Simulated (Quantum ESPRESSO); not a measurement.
# Band gap under strain: F-SiSi-F chair monolayer

Runs of an F-SiSi-F chair monolayer, by LDA in Quantum ESPRESSO; each point is a run of its own.

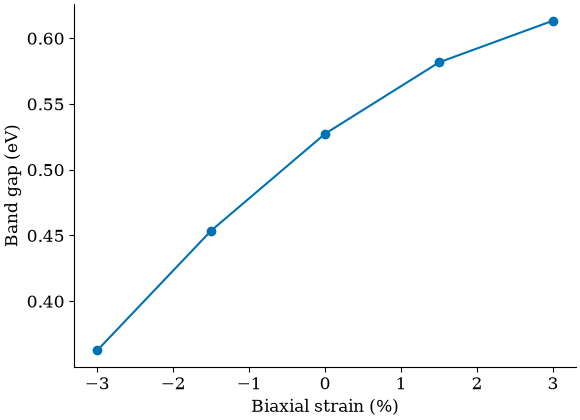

The gap is 0.53 eV in the starting cell, from which the strain counts, 0.36 eV at −3 % and 0.61 eV at +3 %. Among these cells the one at −1.5 % has the lowest energy, so the starting cell isn't quite the equilibrium of this functional. The gaps are taken between the mesh's k-points, so a finer mesh can make them a little smaller.

| Biaxial strain (%) | Band gap (eV) |
| --- | --- |
| −3 | 0.363 |
| −1.5 | 0.454 |
| 0 | 0.527 |
| 1.5 | 0.582 |
| 3 | 0.613 |

Unless a measurement is named, the values are calculated.

Run time: 4.7 min on 2 MPI ranks of Intel Xeon Platinum 8375C at 2.90GHz (Ice Lake), shared host (Quantum ESPRESSO, whole script of 5 runs, LDA, SiF, k-mesh 12×12×1, cutoff 40 Ry).

[This study's Quantum ESPRESSO runs used version 7.5.]
